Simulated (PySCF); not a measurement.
**C6H9ClO2Si (SMILES C/C(C=O)=C(/C=O)C[SiH2]Cl): density, localisation and related maps**

Input file:

```
{"job": {"kind": "nmr", "xc": "PBE0", "basis": "pcSseg-1"}, "charge": 0, "multiplicity": 1}
C     -1.859958    -1.173119    -0.569861
C     -1.324696     0.148616    -0.118497
C     -2.238223     1.284556    -0.297686
O     -3.365876     1.187379    -0.715358
C     -0.071614     0.288551     0.393953
C      0.492885     1.552304     0.851714
O      1.690579     1.738327     0.887234
C      0.912724    -0.814372     0.480506
Si     2.647046    -0.247347    -0.152709
Cl     3.346879    -1.981612    -0.990697
H     -1.802570    -1.913296     0.226336
H     -2.897822    -1.050345    -0.871113
H     -1.294401    -1.548045    -1.422945
H     -1.830811     2.272517    -0.022767
H     -0.190732     2.339040     1.199043
H      1.048832    -1.084733     1.530280
H      0.569681    -1.701828    -0.043306
H      2.559322     0.672707    -1.278625
H      3.598950     0.039952     0.907038
```

Launched as:

```sh
OMP_NUM_THREADS=1 python probes_run.py task.json out
```

Geometry: GFN2-xTB.

These are results of PBE0/pcSseg-1, SCF density, gas phase, non-relativistic in PySCF 2.14.0, not measurements.

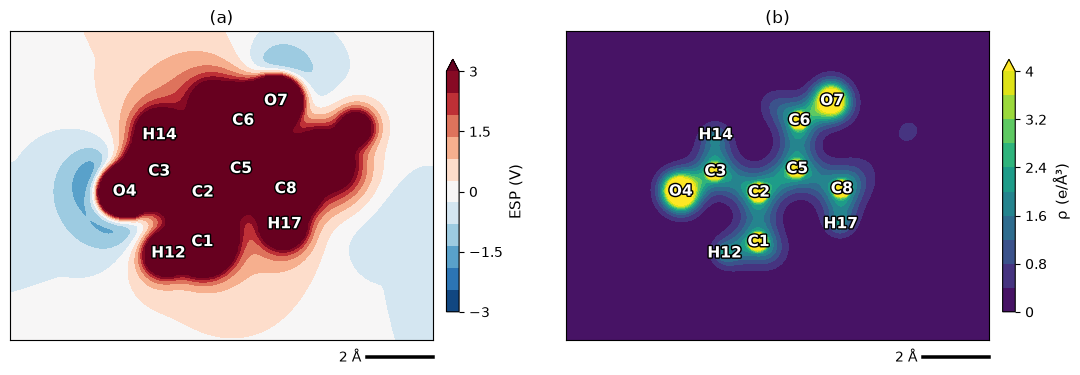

Figure 1. (a) molecular electrostatic potential; (b) total electron density on the plane of atoms C2, C1 and H12.

Q: What do the fields say about this system?

A: The section cuts through C, O and H sites. C–O (1.21 Å): the density is about 3.3 e/Å³ at the midpoint. C–C (1.36 Å): the density is about 2.2 e/Å³ at the midpoint. C–H (1.09 Å): the density is about 2 e/Å³ at the midpoint. C–C (1.46 Å): ρ is about 1.9 e/Å³ halfway. In this plane, outside the dense part of the molecule, the potential is most negative (−1.6 V) near O4.

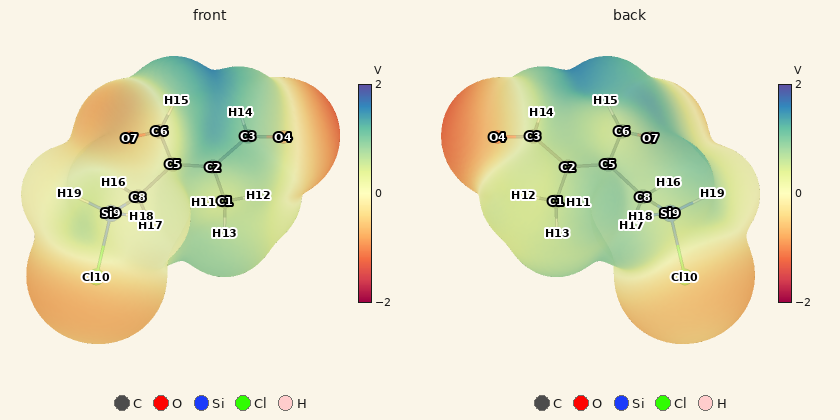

Figure 2. The molecular electrostatic potential painted on the density surface at 0.001 e/bohr³, seen from the front and from behind; the colour scale runs from red (negative) to blue (positive).

Q: Where is the surface potential most negative and most positive?

A: The most negative region (about −1.2 V, or −28 kcal/mol for a unit charge) lies over O4, the most positive (about +1.5 V, or +35 kcal/mol for a unit charge) over H14 and H15. O4 is a likely acceptor of a hydrogen bond.

Q: What dipole moment does the calculation give?

A: Its dipole moment is 2.40 D.

Time and hardware: the PBE0/pcSseg-1 NMR shielding run behind this (19 atoms in its input) needed 2.2 min of wall time on one thread of Arm Neoverse N1, with a peak memory of 1.1 GiB. The host was shared with other jobs, which can slow a run.
